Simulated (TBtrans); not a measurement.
# 13 atomic layers of ZnSe(001), Se-terminated, between Au(100) leads: one junction, two ways to compute it

The conductance of 13 atomic layers of ZnSe(001), Se-terminated, between Au(100) leads, counted for one cell of the surface net, at zero bias, for electrons of each energy, on one geometry (PBE, SIESTA), by DZP basis; SZP basis. SZ, SZP and DZP are atomic-orbital bases of growing size. To fit on one net, parts of the stack are strained in the plane by up to 2.7 %. Spin–orbit coupling is left out. Both spins are treated alike.

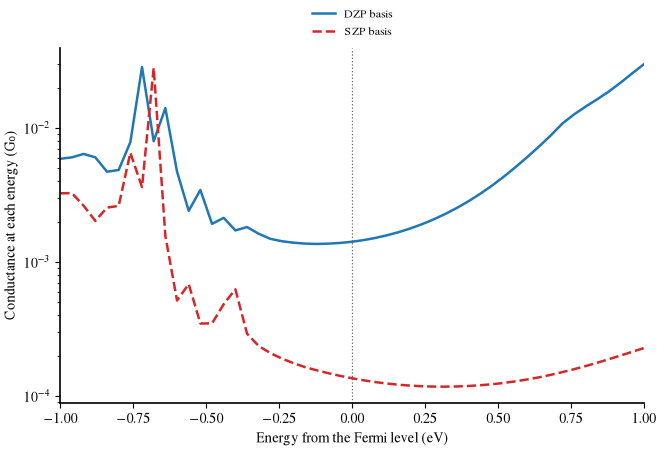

| run | conductance at the Fermi level (G₀ = 2e²/h) |
| --- | --- |
| DZP basis | 0.00141 |
| SZP basis | 0.000135 |

At the Fermi level the largest conductance, 0.00141 G₀ (DZP basis), is 10 times the smallest, 0.000135 G₀ (SZP basis). Elsewhere in the window they part by up to a factor of 130. Peaks and dips narrower than the step between energies can be missed or misdrawn. PBE makes the gap of a semiconductor too small, which as a rule lets too much through.

Measured cost of this study's runs, whether or not they are used above (TBtrans, transmission, PBE, Zn6Au26Se7, 39 atoms, k-mesh 6×6×2, transverse mesh 12×12), all on 4 MPI ranks of Intel Xeon Platinum 8259CL at 2.50GHz (Skylake/Cascade Lake), shared host:

| basis | wall time |
| --- | --- |
| DZP | 5.7 min |
| SZP | 3.1 min |

Each time is that of one step. Some steps read the files of earlier runs, which need not all be listed here.
